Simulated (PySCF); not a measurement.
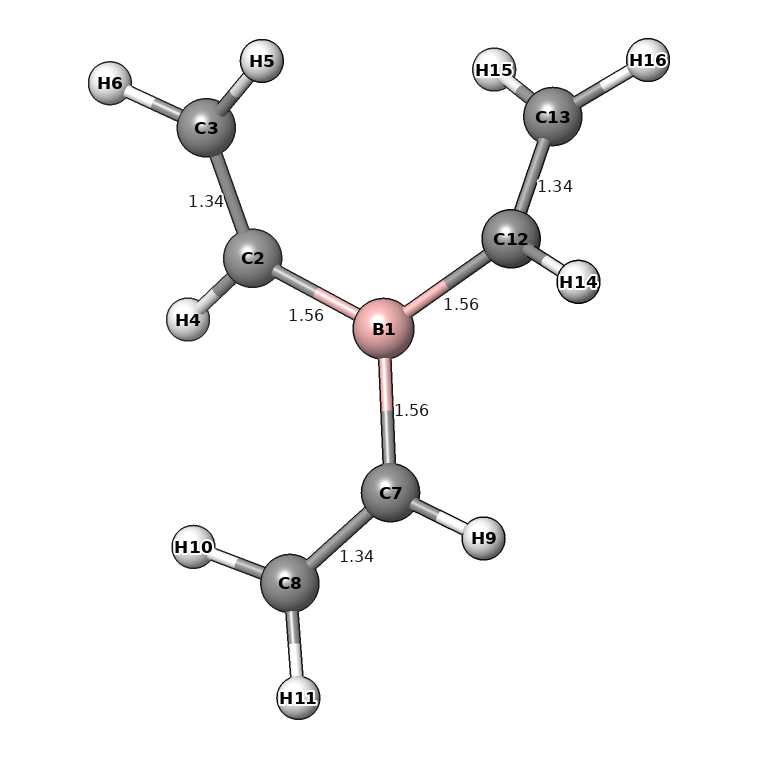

The numbers beside the sticks are distances in Å. Sticks don't show bond order. Computed geometry: PBE0-D3(BJ)/def2-SVP optimisation. No frequency run is at hand to confirm it as a minimum.

Question: Assign a bond order to each marked bond.

Answer: B1–C2 single; B1–C7 single; B1–C12 single; C2–C3 double; C7–C8 double; C12–C13 double.

Question: Give the structure as SMILES.

Answer: C=CB(C=C)C=C

Timing: the PBE0-D3(BJ)/def2-SVP geometry optimisation behind this (16 atoms in its input) took 1.7 min of wall time on one thread of Arm Neoverse V1, with a peak memory of 0.6 GiB. The host was shared with other jobs.
